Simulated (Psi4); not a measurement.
**M06-2X/def2-SVP run of C4H6S (2,3-dihydrothiophene)**

What is the energy change on altering one bond length of C4H6S (2,3-dihydrothiophene) at M06-2X/def2-SVP? 

The results are computed with Psi4 1.11.

### Step 1. The structure to begin with

C4H6S has 11 atoms, charge 0, and is taken as a singlet. As SMILES, `C1=CSCC1`. The coordinates come from a PBE0-D4/def2-TZVP relaxation. This is one conformer, not always the lowest.

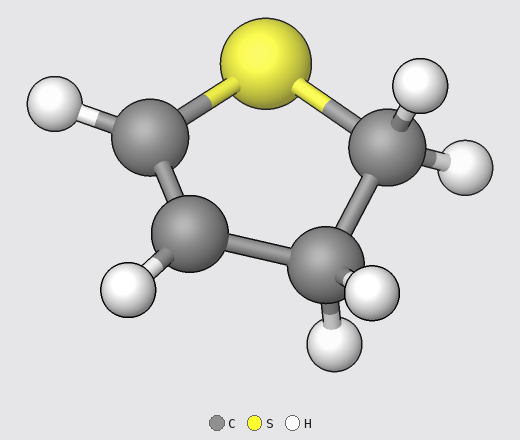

The structure, seen from a chosen angle (carbon grey, sulfur yellow, hydrogen white).

### Step 2. Energy and gradient at M06-2X/def2-SVP

calc.inp reads:

```
memory 1600 mb

molecule {
  C      0.280500     1.058200    -0.374100
  C      1.266700     0.759000     0.465700
  S      1.220700    -0.865500     1.112000
  C     -0.478300    -1.076400     0.485100
  C     -0.649000    -0.083500    -0.663200
  H      0.197200     2.015800    -0.873100
  H      2.082600     1.409500     0.751800
  H     -0.623300    -2.113100     0.183800
  H     -1.164400    -0.846900     1.303500
  H     -0.374400    -0.543900    -1.622300
  H     -1.692700     0.229900    -0.748800
  symmetry c1
}

set globals {
  basis def2-SVP
  puream true
  e_convergence 1e-09
  d_convergence 1e-08
  scf_type pk
  dft_radial_points 99
  dft_spherical_points 590
}

energy_value, wavefunction = gradient('m06-2x', return_wfn=True)
```

Launch:

```console
$ psi4 -n 1 calc.inp calc.out
```

calc.out:

```text
Psi4 1.11 release

gradient() will perform analytic gradient computation.

   => Loading Basis Set <=

    Name: DEF2-SVP
    Role: ORBITAL
    Keyword: BASIS

         ---------------------------------------------------------
                                   SCF
                              RKS Reference
                        1 Threads,   1525 MiB Core
         ---------------------------------------------------------

  ==> Geometry <==

    Molecular point group: c1
    Full point group: C1

    Geometry (in Angstrom), charge = 0, multiplicity = 1:

       Center              X                  Y                   Z               Mass
    ------------   -----------------  -----------------  -----------------  -----------------
         C           -0.213341736181     1.286425610591    -0.763571743265    12.000000000000
         C            0.772858263819     0.987225610591     0.076228256735    12.000000000000
         S            0.726858263819    -0.637274389409     0.722528256735    31.972071174400
         C           -0.972141736181    -0.848174389409     0.095628256735    12.000000000000
         C           -1.142841736181     0.144725610591    -1.052671743265    12.000000000000
         H           -0.296641736181     2.244025610591    -1.262571743265     1.007825032230
         H            1.588758263819     1.637725610591     0.362328256735     1.007825032230
         H           -1.117141736181    -1.884874389409    -0.205671743265     1.007825032230
         H           -1.658241736181    -0.618674389409     0.914028256735     1.007825032230
         H           -0.868241736181    -0.315674389409    -2.011771743265     1.007825032230
         H           -2.186541736181     0.458125610591    -1.138271743265     1.007825032230

  Running in c1 symmetry.

  Rotational constants: A =      0.23168  B =      0.15841  C =      0.09925 [cm^-1]
  Rotational constants: A =   6945.48987  B =   4749.13814  C =   2975.57141 [MHz]
  Nuclear repulsion =  218.161995706554393

  Charge       = 0
  Multiplicity = 1
  Electrons    = 46
  Nalpha       = 23
  Nbeta        = 23

  ==> Algorithm <==

  SCF Algorithm Type is PK.
  DIIS enabled.
  MOM disabled.
  Fractional occupation disabled.
  Guess Type is SAD.
  Energy threshold   = 1.00e-09
  Density threshold  = 1.00e-08
  Integral threshold = 1.00e-12

  ==> Primary Basis <==

  Basis Set: DEF2-SVP
    Blend: DEF2-SVP
    Number of shells: 50
    Number of basis functions: 104
    Number of Cartesian functions: 109
    Spherical Harmonics?: true
    Max angular momentum: 2

  ==> DFT Potential <==

   => LibXC <=

    Version 7.1.2

   => Composite Functional: M06-2X <=

    Deriv               =              1
    GGA                 =           TRUE
    Meta                =           TRUE

    Exchange Hybrid     =           TRUE
    MP2 Hybrid          =          FALSE

   => Exchange Functionals <=

    1.0000   XC_HYB_MGGA_X_M06_2X

   => Exact (HF) Exchange <=

    0.5400               HF

   => Correlation Functionals <=

    1.0000   XC_MGGA_C_M06_2X

   => LibXC Density Thresholds  <==

    XC_MGGA_C_M06_2X:  1.00E-12
    XC_HYB_MGGA_X_M06_2X:  1.00E-15

   => Molecular Quadrature <=

    Radial Scheme          =       TREUTLER
    Pruning Scheme         =           NONE
    Nuclear Scheme         =       TREUTLER

    Blocking Scheme        =         OCTREE
    BS radius alpha        =              1
    Pruning alpha          =              1
    Radial Points          =             99
    Spherical Points       =            590
    Total Points           =         596907
    Total Blocks           =           4244
    Max Points             =            256
    Max Functions          =            103
    Weights Tolerance      =       1.00E-15

  ==> Integral Setup <==

  Using in-core PK algorithm.
   Calculation information:
      Number of atoms:                  11
      Number of AO shells:              50
      Number of primitives:             96
      Number of atomic orbitals:       109
      Number of basis functions:       104

      Integral cutoff                 1.00e-12
      Number of threads:                 1

  Performing in-core PK
  Using 29817060 doubles for integral storage.
  We computed 775442 shell quartets total.
  Whereas there are 813450 unique shell quartets.

  ==> DiskJK: Disk-Based J/K Matrices <==

    J tasked:                  Yes
    K tasked:                  Yes
    wK tasked:                  No
    Memory [MiB]:              892
    Schwarz Cutoff:          1E-12

  Cached 6.3% of DFT collocation blocks in 0.224 [GiB].

  Minimum eigenvalue in the overlap matrix is 1.4032437602E-03.
  Reciprocal condition number of the overlap matrix is 2.2160242143E-04.
    Using symmetric orthogonalization.

  ==> Pre-Iterations <==

  SCF Guess: Superposition of Atomic Densities via on-the-fly atomic UHF (no occupation information).

   -------------------------
    Irrep   Nso     Nmo
   -------------------------
     A        104     104
   -------------------------
    Total     104     104
   -------------------------

  ==> Iterations <==

                        Total Energy        Delta E     RMS |[F,P]|

   @RKS iter SAD:  -553.73879952214611   -5.53739e+02   0.00000e+00
   @RKS iter   1:  -553.63628022622913    1.02519e-01   6.14094e-03 ADIIS/DIIS
   @RKS iter   2:  -553.62078781315017    1.54924e-02   6.45030e-03 ADIIS/DIIS
   @RKS iter   3:  -553.86678298135121   -2.45995e-01   6.44228e-04 ADIIS/DIIS
   @RKS iter   4:  -553.86879769989366   -2.01472e-03   3.82194e-04 ADIIS/DIIS
   @RKS iter   5:  -553.86960288812895   -8.05188e-04   8.85883e-05 DIIS
   @RKS iter   6:  -553.86965757504720   -5.46869e-05   1.79286e-05 DIIS
   @RKS iter   7:  -553.86966050858382   -2.93354e-06   7.46911e-06 DIIS
   @RKS iter   8:  -553.86966111101583   -6.02432e-07   1.40847e-06 DIIS
   @RKS iter   9:  -553.86966112949608   -1.84803e-08   5.85660e-07 DIIS
   @RKS iter  10:  -553.86966113170888   -2.21280e-09   9.93385e-08 DIIS
   @RKS iter  11:  -553.86966113181109   -1.02204e-10   2.07938e-08 DIIS
   @RKS iter  12:  -553.86966113181688   -5.79803e-12   6.59195e-09 DIIS
  Energy and wave function converged.

  ==> Post-Iterations <==

   Electrons on quadrature grid:
      Ntotal   =   45.9999993649 ; deviation = -6.351e-07

    Orbital Energies [Eh]
    ---------------------

    Doubly Occupied:

       1A    -89.888525     2A    -10.579627     3A    -10.572483
       4A    -10.562847     5A    -10.551242     6A     -8.255035
       7A     -6.178158     8A     -6.175690     9A     -6.171364
      10A     -0.952498    11A     -0.815270    12A     -0.807826
      13A     -0.662909    14A     -0.614339    15A     -0.567177
      16A     -0.542596    17A     -0.454318    18A     -0.445386
      19A     -0.434722    20A     -0.417887    21A     -0.380978
      22A     -0.363645    23A     -0.251944

    Virtual:

      24A      0.050143    25A      0.085267    26A      0.105271
      27A      0.137052    28A      0.138514    29A      0.150513
      30A      0.166637    31A      0.190567    32A      0.203006
      33A      0.257769    34A      0.308695    35A      0.389087
      36A      0.428147    37A      0.447492    38A      0.454656
      39A      0.486520    40A      0.523206    41A      0.523664
      42A      0.544013    43A      0.579599    44A      0.603428
      45A      0.635027    46A      0.670555    47A      0.680552
      48A      0.699181    49A      0.702472    50A      0.714322
      51A      0.723346    52A      0.727612    53A      0.742998
      54A      0.752565    55A      0.761471    56A      0.772258
      57A      0.809848    58A      0.830091    59A      0.864642
      60A      0.889719    61A      0.929244    62A      1.012856
      63A      1.090712    64A      1.132556    65A      1.196425
      66A      1.222985    67A      1.283801    68A      1.334401
      69A      1.367096    70A      1.533658    71A      1.585913
      72A      1.622937    73A      1.699180    74A      1.738004
      75A      1.766898    76A      1.792867    77A      1.815368
      78A      1.832201    79A      1.846647    80A      1.882068
      81A      1.908590    82A      1.953954    83A      1.965328
      84A      2.007520    85A      2.034077    86A      2.067089
      87A      2.103372    88A      2.158992    89A      2.206506
      90A      2.259648    91A      2.315667    92A      2.380043
      93A      2.460612    94A      2.503091    95A      2.537461
      96A      2.602894    97A      2.660209    98A      2.782847
      99A      2.791978   100A      2.865285   101A      2.939936
     102A      2.980666   103A      3.037376   104A      3.278201

    Final Occupation by Irrep:
              A
    DOCC [    23 ]
    NA   [    23 ]
    NB   [    23 ]

  @RKS Final Energy:  -553.86966113181688

   => Energetics <=

    Nuclear Repulsion Energy =            218.1619957065543929
    One-Electron Energy =               -1191.4854895236971970
    Two-Electron Energy =                 443.1395718377242474
    DFT Exchange-Correlation Energy =     -23.6857391523983551
    Empirical Dispersion Energy =           0.0000000000000000
    VV10 Nonlocal Energy =                  0.0000000000000000
    Total Energy =                       -553.8696611318168834

Computation Completed

Properties will be evaluated at   0.000000,   0.000000,   0.000000 [a0]

Properties computed using the SCF density matrix

 Multipole Moments:

 ------------------------------------------------------------------------------------
     Multipole            Electronic (a.u.)      Nuclear  (a.u.)        Total (a.u.)
 ------------------------------------------------------------------------------------

 L = 1.  Multiply by 2.5417464519 to convert [e a0] to [Debye]
 Dipole X            :          3.7689164           -4.2351028           -0.4661864
 Dipole Y            :         -1.2193316            1.4087494            0.1894179
 Dipole Z            :          2.7808985           -3.1138911           -0.3329926
 Magnitude           :                                                    0.6034011

 ------------------------------------------------------------------------------------

	total time  =         39 seconds =       0.65 minutes

         ------------------------------------------------------------
                                   SCF GRAD
         ------------------------------------------------------------

  ==> Geometry <==

    Molecular point group: c1
    Full point group: C1

    Geometry (in Angstrom), charge = 0, multiplicity = 1:

       Center              X                  Y                   Z               Mass
    ------------   -----------------  -----------------  -----------------  -----------------
         C           -0.213341736181     1.286425610591    -0.763571743265    12.000000000000
         C            0.772858263819     0.987225610591     0.076228256735    12.000000000000
         S            0.726858263819    -0.637274389409     0.722528256735    31.972071174400
         C           -0.972141736181    -0.848174389409     0.095628256735    12.000000000000
         C           -1.142841736181     0.144725610591    -1.052671743265    12.000000000000
         H           -0.296641736181     2.244025610591    -1.262571743265     1.007825032230
         H            1.588758263819     1.637725610591     0.362328256735     1.007825032230
         H           -1.117141736181    -1.884874389409    -0.205671743265     1.007825032230
         H           -1.658241736181    -0.618674389409     0.914028256735     1.007825032230
         H           -0.868241736181    -0.315674389409    -2.011771743265     1.007825032230
         H           -2.186541736181     0.458125610591    -1.138271743265     1.007825032230

  Nuclear repulsion =  218.161995706554393

  ==> Basis Set <==

  Basis Set: DEF2-SVP
    Blend: DEF2-SVP
    Number of shells: 50
    Number of basis functions: 104
    Number of Cartesian functions: 109
    Spherical Harmonics?: true
    Max angular momentum: 2

  ==> DirectJKGrad: Integral-Direct SCF Gradients <==

    Gradient:                    1
    J tasked:                  Yes
    K tasked:                  Yes
    wK tasked:                  No
    Integrals threads:           1
    Schwarz Cutoff:          1E-12

  ==> DFT Potential <==

   => LibXC <=

    Version 7.1.2

   => Composite Functional: M06-2X <=

    Deriv               =              1
    GGA                 =           TRUE
    Meta                =           TRUE

    Exchange Hybrid     =           TRUE
    MP2 Hybrid          =          FALSE

   => Exchange Functionals <=

    1.0000   XC_HYB_MGGA_X_M06_2X

   => Exact (HF) Exchange <=

    0.5400               HF

   => Correlation Functionals <=

    1.0000   XC_MGGA_C_M06_2X

   => LibXC Density Thresholds  <==

    XC_MGGA_C_M06_2X:  1.00E-12
    XC_HYB_MGGA_X_M06_2X:  1.00E-15

   => Molecular Quadrature <=

    Radial Scheme          =       TREUTLER
    Pruning Scheme         =           NONE
    Nuclear Scheme         =       TREUTLER

    Blocking Scheme        =         OCTREE
    BS radius alpha        =              1
    Pruning alpha          =              1
    Radial Points          =             99
    Spherical Points       =            590
    Total Points           =         596907
    Total Blocks           =           4244
    Max Points             =            256
    Max Functions          =            103
    Weights Tolerance      =       1.00E-15

  -Total Gradient:
     Atom            X                  Y                   Z
    ------   -----------------  -----------------  -----------------
       1        0.002128740523    -0.002164898811     0.002195751500
       2       -0.001674645943    -0.001261886348    -0.000770580743
       3       -0.005339000374     0.007285427015    -0.005350751132
       4        0.000337495830    -0.000463234617     0.001305906370
       5        0.001600402809     0.001303075761    -0.000157709179
       6        0.000266229900    -0.004928875649     0.002321135417
       7       -0.004355398753    -0.003905474375    -0.001346192488
       8        0.000877253757     0.004654679326     0.001229336229
       9        0.003186267142    -0.000969861985    -0.003520196715
      10       -0.001324814525     0.001710573573     0.003493335375
      11        0.004291320869    -0.001254710269     0.000567269359

	total time  =          7 seconds =       0.12 minutes

    Psi4 run time: 0:00:46.04
```

Wall time 47 s (1 thread of Intel Xeon 6975P-C (Granite Rapids), shared host); peak memory 0.71 GiB.

[end of part 1 of 2]
